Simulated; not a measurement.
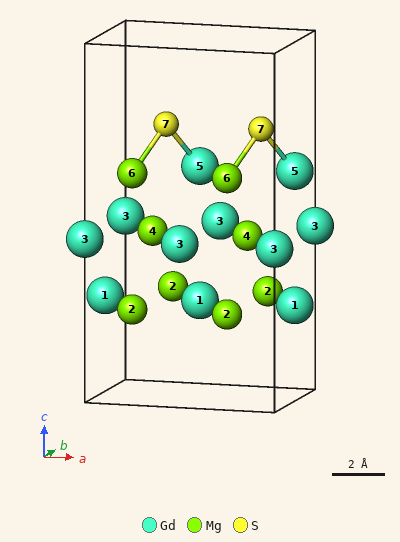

Figure 1. The structure (ball-and-stick view of the 2 × 1 repeat of the cell, with the vacuum cut short, seen slightly off an axis; atoms are numbered from 1 in the order of the input).

**Single-point calculation, with input and output: Gd₃Mg₃S (part 1 of 3)**

The run: single-point calculation of Gd₃Mg₃S (slab, 7 atoms in the cell). Method and program: DFT, PBE, plane waves, PAW, Ueff = 8 eV on Gd f.

The run did not end well. Figures and captions count atoms from 1; the log counts them from 0 in places.

**The input**
```yaml
crystal:
  lattice:
    - [3.8339992413, 0.0, 0.0]
    - [0.0, 5.4220937252, 0.0]
    - [0.0, 0.0, 24.4220937252]
  atoms:
    - { symbol: Gd, position: [0.0, 0.5, 0.3480455073], spin: 7.91 }
    - { symbol: Mg, position: [0.5, 0.0, 0.3480455073], spin: 3.0 }
    - { symbol: Gd, position: [0.0, 0.0, 0.4573150152], spin: 7.88 }
    - { symbol: Mg, position: [0.5, 0.5, 0.4560632925], spin: 1.0 }
    - { symbol: Gd, position: [0.0, 0.5, 0.5640259377], spin: 7.91 }
    - { symbol: Mg, position: [0.5, 0.0, 0.5672265567], spin: 3.0 }
    - { symbol: S, position: [0.75, 0.25, 0.638876437], spin: 2.0 }
basis:
  ecutwfc: 420
kpoints:
  mp_grid: { grid: [8, 6, 1] }
hamiltonian:
  xc: pbe
  hubbard: { sites: [{ species: Gd, l: f, u_eff: 8.0 }], double_counting: amf }
scf:
  occupations: { method: fermi_dirac, width: 0.001 }
  lower_state_search: "off"
output:
  forces: true
  eigenvalues: true
magnetization:
  spin_polarized: true
efield:
  axis: 3
  dipole_correction: true
  ramp_width: 0.04
```

Machine: 4 threads of Arm Neoverse V1, 24 GiB of memory available, shared host.

Command:
```bash
dft run input.yaml --threads 4 --pin off --max-ram 10240MiB --backend cpu --events-out ev --progress --plain --runs-dir out
```

**Log**
```
Gd: projections on atomic orbitals take those of the free atom [Kr 4d10] 4f7 5s2 5p6 5d1 6s2, of charge +0.00 (hamiltonian.pseudopotentials.projection_atoms); the dataset's partial waves leave at most 2.5e-4 of an orbital's norm unspanned inside its sphere
Mg: projections on atomic orbitals take those of the free atom [He] 2s2 2p6 3s2, of charge +0.00 (hamiltonian.pseudopotentials.projection_atoms); the dataset's partial waves leave at most 2.0e-8 of an orbital's norm unspanned inside its sphere
S: projections on atomic orbitals take those of the free atom [Ne] 3s2 3p4, of charge +0.00 (hamiltonian.pseudopotentials.projection_atoms); the dataset's partial waves leave at most 1.6e-7 of an orbital's norm unspanned inside its sphere
Engine: dft, aarch64-unknown-linux-gnu
Pseudopotentials: kind: paw
Pseudopotential: Gd, paw, valence charge 18, recommended cutoff 420 eV (normal), Gd.paw
Pseudopotential: Mg, paw, valence charge 10, recommended cutoff 420 eV (normal), Mg.paw
Pseudopotential: S, paw, valence charge 6, recommended cutoff 420 eV (normal), S.paw
Functional definition: PBE
  parameter kappa = 0.804
  parameter beta = 0.06672455060314922
  exchange = pbe_x(kappa = kappa, mu = beta*pi^2/3)
  correlation = pbe_c(beta = beta)
Crystal: 7 atoms, lattice volume = 507.694 Å³
Basis set: ecut = 420 eV, 9911 PW (Γ), exchange–correlation on 54×80×360 points (8 copies of the dense FFT grid, shifted against one another)
Bands: 74, of which v1, the nominal top of the filled ones, is band 45 counted from 1 (44 counted from 0)
Symmetry: 1 space group operations
k-points: 26 of 48 (time reversal used)
Non-local potential: Gd, projectors of the file, l = 0: 3, l = 1: 2, l = 2: 2, l = 3: 3
Non-local potential: Mg, projectors of the file, l = 0: 3, l = 1: 2, l = 2: 1
Non-local potential: S, projectors of the file, l = 0: 2, l = 1: 2, l = 2: 2
PAW form: soft (Blöchl's): semilocal exchange-correlation on the pseudo side does not see the compensation charge
PAW one-centre angular grid: Gd, 590 points (default); XC on 64 Gauss nodes
PAW one-centre angular grid: Mg, 110 points (default); XC on 64 Gauss nodes
PAW one-centre angular grid: S, 110 points (default); XC on 64 Gauss nodes
Initial density: superposition of atomic densities (neutral atoms: chi_scale 0, normalization atom)
Starting moments: Σ|m| = 32.7 μB on 7 of 7 sites
Initial wavefunctions: pseudopotential atomic-orbital guess
Functional: x = pbe(κ = 0.804, μ = 0.2195149727645171), c = pbe(β = 0.06672455060314922)
```

The run behind this (7 atoms in its input) was stopped at its time limit after 6.2 min of wall time on 4 threads of Arm Neoverse V1. The machine was shared with other jobs. The program was a development build.
